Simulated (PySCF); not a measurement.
**Run report: CF4 (charge +1), geometry relaxation (part 1 of 2)**

CF4, charge +1, multiplicity 2, computed with SVWN5/def2-SVP, UKS (PySCF 2.14.0).

The atoms were displaced at random from an optimised geometry. The geometry is that of the parent species in another charge or spin state. Figures and captions count atoms from 1; the log counts them from 0 in places.

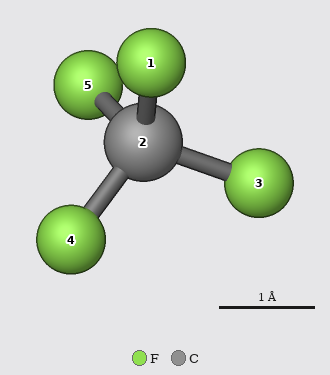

*The input geometry (ball-and-stick view, seen at a tilt; atoms are numbered from 1 in the order of the input).*

Input file (calc.py)
```python
from pyscf import gto, dft, symm
from pyscf.hessian import thermo
from pyscf.geomopt.geometric_solver import kernel as optimise

molecule = gto.M(
    atom='''
F     -0.830237    -0.003793     1.002881
C      0.018219    -0.019590     0.007141
F      1.195079    -0.494041     0.418718
F     -0.442603    -0.764700    -0.974544
F      0.157151     1.210026    -0.473838
''',
    spin=1,
    max_memory=1860,
    basis='def2-svp',
    charge=1,
    verbose=3,
)

mf = dft.UKS(molecule)
mf.xc = 'svwn'
mf.conv_tol = 1e-10
mf.grids.level = 4
mf = mf.newton()
converged, mol_eq = optimise(mf, maxsteps=80)
print('converged:', converged)
print(mol_eq.tostring())

mf.reset(mol_eq)
molecule = mol_eq
mf.kernel()
e_tot = mf.e_tot
print('E = %.10f Eh' % e_tot)
hess = mf.Hessian().kernel()
modes = thermo.harmonic_analysis(molecule, hess)
thermo.dump_normal_mode(molecule, modes)
symm.geom.TOLERANCE = 1e-3  # for the symmetry number
th = thermo.thermo(mf, modes['freq_au'], 298.15, 101325)
thermo.dump_thermo(molecule, th)
```

Run as:
```bash
OMP_NUM_THREADS=1 python calc.py
```

Output
```
#|     Arguments passed to driver run_optimizer():      |#
customengine              <pyscf.geomopt.geometric_solver.PySCFEngine object>
maxiter                   80
----------------------------------------------------------
Custom engine selected.
Bonds will be generated from interatomic distances less than 1.20 times sum of covalent radii
15 internal coordinates being used (instead of 15 Cartesians)
Internal coordinate system (atoms numbered from 1):
Distance 1-2
Distance 2-3
Distance 2-4
Distance 2-5
Angle 1-2-3
Angle 1-2-4
Angle 1-2-5
Angle 3-2-4
Angle 3-2-5
Angle 4-2-5
Translation-X 1-5
Translation-Y 1-5
Translation-Z 1-5
Rotation-A 1-5
Rotation-B 1-5
Rotation-C 1-5
<class 'geometric.internal.Distance'> : 4
<class 'geometric.internal.Angle'> : 6
<class 'geometric.internal.TranslationX'> : 1
<class 'geometric.internal.TranslationY'> : 1
<class 'geometric.internal.TranslationZ'> : 1
<class 'geometric.internal.RotationA'> : 1
<class 'geometric.internal.RotationB'> : 1
<class 'geometric.internal.RotationC'> : 1
> ===== Optimization Info: ====
> Job type: Energy minimization
> Maximum number of optimization cycles: 80
> Initial / maximum trust radius (Angstrom): 0.100 / 0.300
> Convergence Criteria:
> Will converge when all 5 criteria are reached:
>  |Delta-E| < 1.00e-06
>  RMS-Grad  < 3.00e-04
>  Max-Grad  < 4.50e-04
>  RMS-Disp  < 1.20e-03
>  Max-Disp  < 1.80e-03
> === End Optimization Info ===

Geometry optimization cycle 1
Cartesian coordinates (Angstrom)
 Atom        New coordinates             dX        dY        dZ
   F  -0.830237  -0.003793   1.002881    0.000000  0.000000  0.000000
   C   0.018219  -0.019590   0.007141    0.000000  0.000000  0.000000
   F   1.195079  -0.494041   0.418718   -0.000000  0.000000  0.000000
   F  -0.442603  -0.764700  -0.974544    0.000000  0.000000  0.000000
   F   0.157151   1.210026  -0.473838    0.000000  0.000000  0.000000

WARN: Mole.unit (angstrom) is changed to Bohr

WARN: HOMO -0.424524007600082 >= LUMO -0.424524007600082

WARN: HOMO -0.7008033433908503 > LUMO -0.7024097017423849 was found in the canonicalized orbitals.

converged SCF energy = -433.780109274416  <S^2> = 0.75099946  2S+1 = 2.0009992
--------------- SecondOrderUKS_Scanner gradients ---------------
         x                y                z
0 F    -0.0064847557    -0.0029717250    -0.0025087613
1 C    -0.0065477901    -0.0014030978     0.0009737672
2 F     0.0170064345    -0.0021863243     0.0040773134
3 F    -0.0066569264     0.0013266406     0.0012803375
4 F     0.0026624562     0.0052003938    -0.0038514203
----------------------------------------------
cycle 1: E = -433.780109274  dE = -433.78  norm(grad) = 0.0225892
Step    0 : Gradient = 1.010e-02/1.762e-02 (rms/max) Energy = -433.7801092744
Hessian Eigenvalues: 5.00000e-02 5.00000e-02 5.00000e-02 ... 6.00692e-01 6.29971e-01 6.49422e-01

Geometry optimization cycle 2
Cartesian coordinates (Angstrom)
 Atom        New coordinates             dX        dY        dZ
   F  -0.808347   0.010459   1.018367    0.021890  0.014252  0.015486
   C   0.011430  -0.017065   0.001502   -0.006789  0.002525 -0.005639
   F   1.165584  -0.502163   0.415348   -0.029495 -0.008122 -0.003370
   F  -0.416718  -0.772998  -0.985992    0.025885 -0.008298 -0.011448
   F   0.146749   1.211475  -0.467345   -0.010402  0.001449  0.006493

WARN: HOMO -0.69630249375755 >= LUMO -0.695654894714162

WARN: HOMO -0.7013802576311114 > LUMO -0.7016019023240201 was found in the canonicalized orbitals.

converged SCF energy = -433.781028091191  <S^2> = 0.75097649  2S+1 = 2.0009762
--------------- SecondOrderUKS_Scanner gradients ---------------
         x                y                z
0 F     0.0015823455    -0.0005125167    -0.0009979887
1 C    -0.0053764601    -0.0028741703     0.0026234284
2 F     0.0013244099     0.0014121574     0.0000450059
3 F     0.0000103721    -0.0001370315    -0.0006664333
4 F     0.0024443890     0.0020845773    -0.0010135388
----------------------------------------------
cycle 2: E = -433.781028091  dE = -0.000918817  norm(grad) = 0.00796072
Step    1 : Displace = 2.439e-02/3.115e-02 (rms/max) Trust = 1.000e-01 (=) Grad = 3.560e-03/6.637e-03 (rms/max) E (change) = -433.7810280912 (-9.188e-04) Quality = 1.053
Hessian Eigenvalues: 4.99977e-02 5.00000e-02 5.00000e-02 ... 6.07229e-01 6.30225e-01 6.63006e-01

Geometry optimization cycle 3
Cartesian coordinates (Angstrom)
 Atom        New coordinates             dX        dY        dZ
   F  -0.806074   0.014728   1.017084    0.002273  0.004269 -0.001283
   C   0.016420  -0.014707   0.000674    0.004990  0.002358 -0.000828
   F   1.163954  -0.509700   0.415845   -0.001630 -0.007536  0.000498
   F  -0.412691  -0.771969  -0.984666    0.004028  0.001030  0.001326
   F   0.137993   1.212976  -0.466423   -0.008756  0.001502  0.000922

WARN: HOMO -0.700755014573255 >= LUMO -0.700549247920842

converged SCF energy = -433.781098777163  <S^2> = 0.75097199  2S+1 = 2.0009718
--------------- SecondOrderUKS_Scanner gradients ---------------
         x                y                z
0 F     0.0019138006    -0.0001409474    -0.0020259964
1 C    -0.0030144275    -0.0015061843     0.0019797570
2 F     0.0003548319    -0.0002870918     0.0001505752
3 F     0.0005663555     0.0006827252     0.0006281024
4 F     0.0001627965     0.0012232647    -0.0007434348
----------------------------------------------
cycle 3: E = -433.781098777  dE = -7.0686e-05  norm(grad) = 0.00515266
Step    2 : Displace = 6.539e-03/8.845e-03 (rms/max) Trust = 1.414e-01 (+) Grad = 2.304e-03/3.908e-03 (rms/max) E (change) = -433.7810987772 (-7.069e-05) Quality = 1.134
Hessian Eigenvalues: 4.99567e-02 5.00000e-02 5.00000e-02 ... 6.01276e-01 6.36805e-01 6.99893e-01

Geometry optimization cycle 4
Cartesian coordinates (Angstrom)
 Atom        New coordinates             dX        dY        dZ
   F  -0.806545   0.016450   1.017856   -0.000471  0.001722  0.000772
   C   0.018509  -0.013864  -0.000115    0.002089  0.000843 -0.000789
   F   1.164424  -0.509889   0.415235    0.000470 -0.000189 -0.000610
   F  -0.412381  -0.772294  -0.985008    0.000310 -0.000325 -0.000342
   F   0.136786   1.212961  -0.464651   -0.001207 -0.000016  0.001772

WARN: HOMO -0.70193901575197 >= LUMO -0.701482329947717

converged SCF energy = -433.781117332148  <S^2> = 0.75097196  2S+1 = 2.0009717
--------------- SecondOrderUKS_Scanner gradients ---------------
         x                y                z
0 F     0.0009986272     0.0001736352    -0.0011439179
1 C    -0.0015589276    -0.0006218298     0.0013291989
2 F     0.0003384839    -0.0003629504     0.0000228209
3 F     0.0003781647     0.0003287329     0.0001056638
4 F    -0.0001730015     0.0004536109    -0.0003257462
----------------------------------------------
cycle 4: E = -433.781117332  dE = -1.8555e-05  norm(grad) = 0.00278756
Step    3 : Displace = 1.639e-03/2.125e-03 (rms/max) Trust = 2.000e-01 (+) Grad = 1.247e-03/2.141e-03 (rms/max) E (change) = -433.7811173321 (-1.855e-05) Quality = 1.455
Hessian Eigenvalues: 4.95369e-02 5.00000e-02 5.00000e-02 ... 6.09937e-01 6.17524e-01 6.46889e-01

Geometry optimization cycle 5
Cartesian coordinates (Angstrom)
 Atom        New coordinates             dX        dY        dZ
   F  -0.806701   0.016398   1.018761   -0.000157 -0.000052  0.000905
   C   0.020671  -0.012341  -0.001467    0.002161  0.001523 -0.001352
   F   1.164764  -0.508361   0.414944    0.000340  0.001527 -0.000291
   F  -0.413333  -0.772667  -0.984546   -0.000952 -0.000373  0.000462
   F   0.137440   1.213877  -0.462918    0.000654  0.000917  0.001733

WARN: HOMO -0.702045342583767 >= LUMO -0.701547416090137

converged SCF energy = -433.781126257422  <S^2> = 0.75097264  2S+1 = 2.0009724
--------------- SecondOrderUKS_Scanner gradients ---------------
         x                y                z
0 F     0.0001001545     0.0000889669    -0.0002424469
1 C     0.0000549297     0.0001465200     0.0006527401
2 F    -0.0000361723    -0.0001308610    -0.0001126901
3 F    -0.0000212562    -0.0002237344    -0.0002652086
4 F    -0.0001156549     0.0000886093    -0.0000440788
----------------------------------------------
cycle 5: E = -433.781126257  dE = -8.92527e-06  norm(grad) = 0.00083811
Step    4 : Displace = 1.601e-03/2.536e-03 (rms/max) Trust = 2.828e-01 (+) Grad = 3.748e-04/6.712e-04 (rms/max) E (change) = -433.7811262574 (-8.925e-06) Quality = 1.117
Hessian Eigenvalues: 4.86721e-02 4.99999e-02 5.00000e-02 ... 6.07808e-01 6.16069e-01 6.71252e-01

Geometry optimization cycle 6
Cartesian coordinates (Angstrom)
 Atom        New coordinates             dX        dY        dZ
   F  -0.806278   0.016090   1.019231    0.000424 -0.000308  0.000470
   C   0.021033  -0.011919  -0.001796    0.000362  0.000422 -0.000329
   F   1.165137  -0.507292   0.415098    0.000373  0.001069  0.000154
   F  -0.413742  -0.772036  -0.984382   -0.000409  0.000630  0.000164
   F   0.137961   1.214224  -0.462544    0.000521  0.000346  0.000374

WARN: HOMO -0.702014418714842 >= LUMO -0.701353107161459

converged SCF energy = -433.78112702829  <S^2> = 0.75097277  2S+1 = 2.0009725
--------------- SecondOrderUKS_Scanner gradients ---------------
         x                y                z
0 F    -0.0000128825     0.0000219021    -0.0000985492
1 C     0.0001892136     0.0001899172     0.0004393844
2 F    -0.0000798532     0.0000005640    -0.0000991678
3 F    -0.0000888512    -0.0001985535    -0.0002433302
4 F    -0.0000259397    -0.0000449184    -0.0000097640
----------------------------------------------
cycle 6: E = -433.781127028  dE = -7.70868e-07  norm(grad) = 0.000633097
Step    5 : Displace = 5.504e-04/6.794e-04 (rms/max) Trust = 3.000e-01 (+) Grad = 2.831e-04/5.147e-04 (rms/max) E (change) = -433.7811270283 (-7.709e-07) Quality = 1.307
Hessian Eigenvalues: 4.06631e-02 4.99994e-02 5.00000e-02 ... 6.05041e-01 6.14363e-01 6.37576e-01

Geometry optimization cycle 7
Cartesian coordinates (Angstrom)
 Atom        New coordinates             dX        dY        dZ
   F  -0.805293   0.015960   1.019939    0.000984 -0.000130  0.000708
   C   0.021435  -0.011259  -0.002120    0.000402  0.000661 -0.000324
   F   1.165705  -0.506102   0.415273    0.000568  0.001190  0.000175
   F  -0.413865  -0.770940  -0.984137   -0.000123  0.001097  0.000245
   F   0.138302   1.215096  -0.461975    0.000341  0.000872  0.000569

WARN: HOMO -0.701992874855709 >= LUMO -0.701356069097802

converged SCF energy = -433.781127447225  <S^2> = 0.75097279  2S+1 = 2.0009725
--------------- SecondOrderUKS_Scanner gradients ---------------
         x                y                z
0 F    -0.0000332241    -0.0000406830    -0.0000172806
1 C     0.0001808172     0.0001344329     0.0002063559
2 F    -0.0001013380     0.0000660736    -0.0000449187
3 F    -0.0000954621    -0.0001103699    -0.0001415256
4 F     0.0000306634    -0.0000810060    -0.0000136371
----------------------------------------------
cycle 7: E = -433.781127447  dE = -4.18935e-07  norm(grad) = 0.000402582
```

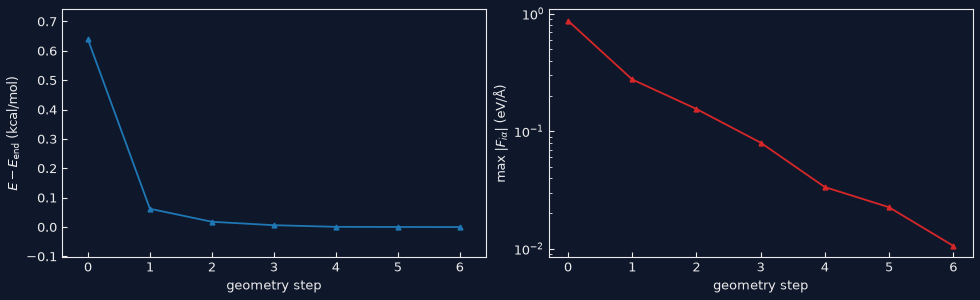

*Progress of the relaxation, step by step (steps are counted from 0).*

Timing: the PySCF run behind this (5 atoms in its input) needed 6.3 min of wall time on one thread of Arm Neoverse V2. The host was shared with other jobs.
